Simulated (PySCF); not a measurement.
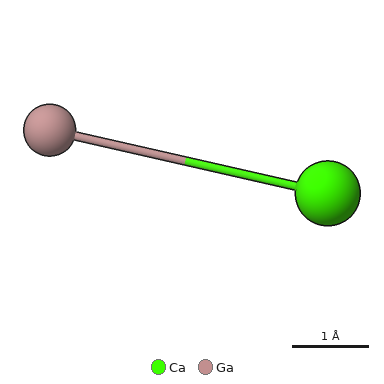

A diatomic species, drawn at its CCSD/3-21G bond length. Charge +1, singlet. Program: PySCF 2.14.0; non-relativistic.

Give the equilibrium distance, the harmonic wavenumber and the dissociation energy to ground-configuration atoms with CCSD(T)/3-21G; CCSD/3-21G; HSE06/3-21G; M06/3-21G; MP2/3-21G; PBE/3-21G; PBE0/3-21G; SCS-MP2/3-21G; r2SCAN/3-21G.

The species is CaGa(+).

```
        level  r_e (Å)  ω_e (cm⁻¹)  D_e (eV)
CCSD(T)/3-21G    3.805         100      0.79
   CCSD/3-21G    3.808         100      0.78
  HSE06/3-21G    3.630         117      1.36
    M06/3-21G    3.571         121      1.29
    MP2/3-21G    3.789         104      0.91
    PBE/3-21G    3.629         115      1.41
   PBE0/3-21G    3.630         118      1.33
SCS-MP2/3-21G    3.808         101      0.87
 r2SCAN/3-21G    3.624         119      1.47
```
